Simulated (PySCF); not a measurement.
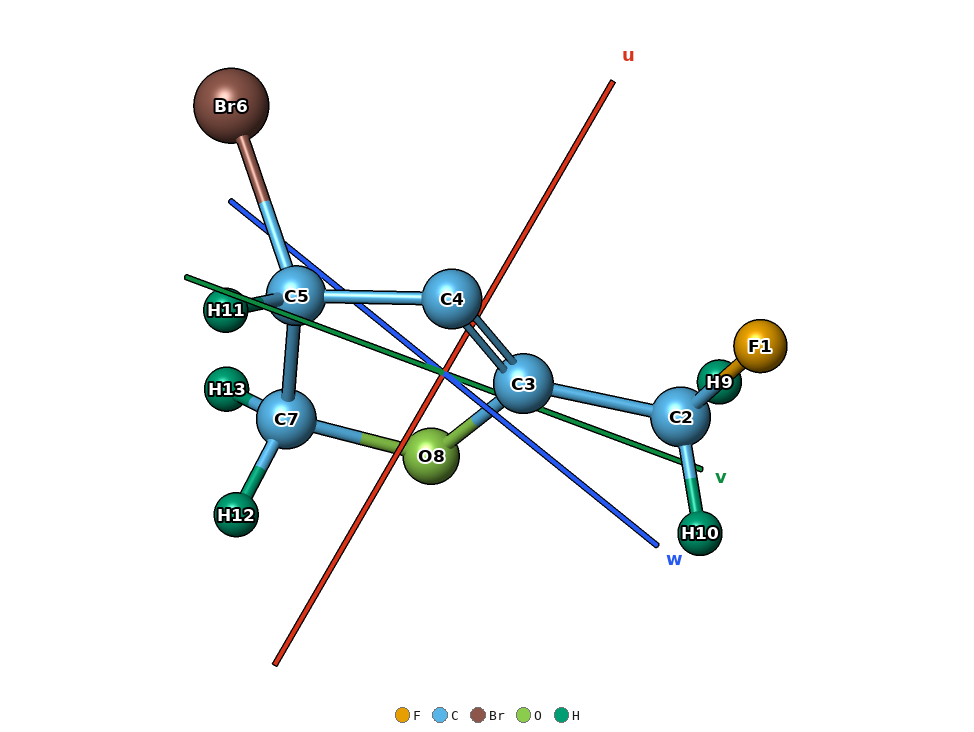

The lines u, v and w are the principal axes of the g tensor. Charge 0, doublet. Computed geometry: GFN2-xTB optimisation. No frequency run is at hand to confirm it as a minimum. Method: UKS B3LYP, def2-TZVP-core on Br, pcH-1 on C F H O, non-relativistic, mean-field spin-orbit, GIAO (PySCF 2.14.0).

### Along which axis does g lie farthest from the free-electron value?

Along v: the shift is −5393 ppm.

Give the principal values and shifts.

```
axis        g  shift (ppm)
   u  2.00258          261
   v  1.99693        −5393
   w  2.00207         −250
```

The geometry is semi-empirical. Around Br such bond lengths and angles can be off by a tenth of an ångström or more and by several degrees, and values that hang on the shape move with them.

Run time: the PySCF run behind this (13 atoms in its input) took 5.5 min of wall time on one thread of AMD EPYC, with a peak memory of 1.4 GiB. The host was shared, so the time is rough.
